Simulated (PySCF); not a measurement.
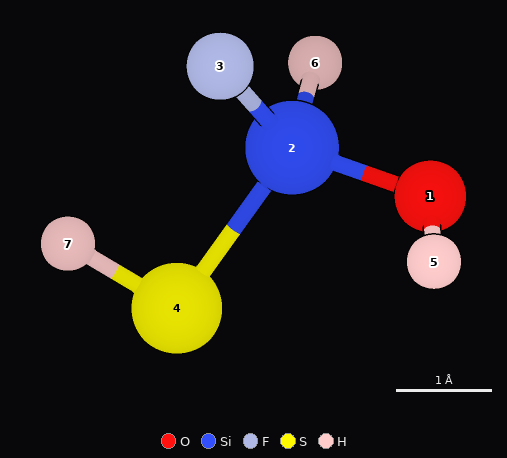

Fig. 1: The structure as given in the input (ball-and-stick view, seen at a tilt; atoms are numbered from 1 in the order of the input). Bond lengths as drawn: F–Si 1.59 Å, H–O 0.96 Å, H–S 1.34 Å, H–Si 1.47 Å, O–Si 1.62 Å and S–Si 2.12 Å.

**Single-point calculation, with input and output: SiH3SOF**

- system: SiH3SOF, SMILES O[SiH](F)S
- method: HF/def2-TZVP, RHF (PySCF 2.14.0)

The geometry comes from this level: PBE0-D4/def2-TZVP.

**Input (calc.py)**
```python
from pyscf import gto, scf

molecule = gto.Mole()
molecule.atom = [
    ('O', (-1.252700, 1.036700, -0.295600)),
    ('Si', (-0.023300, 0.209800, 0.369300)),
    ('F', (1.374200, 0.953800, 0.184300)),
    ('S', (0.135000, -1.677100, -0.592300)),
    ('H', (-1.313700, 1.078400, -1.251900)),
    ('H', (-0.291300, 0.148600, 1.813800)),
    ('H', (1.433000, -1.818200, -0.273300)),
]
molecule.max_memory = 1860
molecule.charge = 0
molecule.verbose = 3
molecule.basis = 'def2-tzvp'
molecule.build()

mf = scf.RHF(molecule)
mf.conv_tol = 1e-10
mf.kernel()
if not mf.converged:
    mf = mf.newton().run(mf.mo_coeff, mf.mo_occ)

energy = mf.e_tot
print('E(%s) = %.9f' % ('HF', energy))
```

Machine: 1 thread of Arm Neoverse V1, 24 GiB of memory available, shared host.

Launched with:
```bash
OMP_NUM_THREADS=1 python calc.py
```

**The program's output**
```
converged SCF energy = -862.775722114667
E(HF) = -862.775722115
```

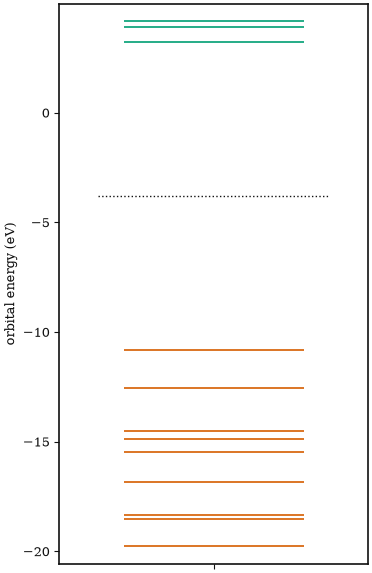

Fig. 2: Orbital energies near the frontier; the dotted line parts filled from empty levels, and levels within 0.02 eV of each other stand side by side. Highest filled −10.83 eV, lowest empty 3.23 eV, 14.06 eV apart.

**Summary**

- outcome: converged
- total energy: −862.775722 hartree
- basis functions: 154
- HOMO: −10.83 eV
- LUMO: 3.23 eV
- dipole moment: 0.82 D
- wall time: 8.4 s
- peak memory: 0.64 GiB
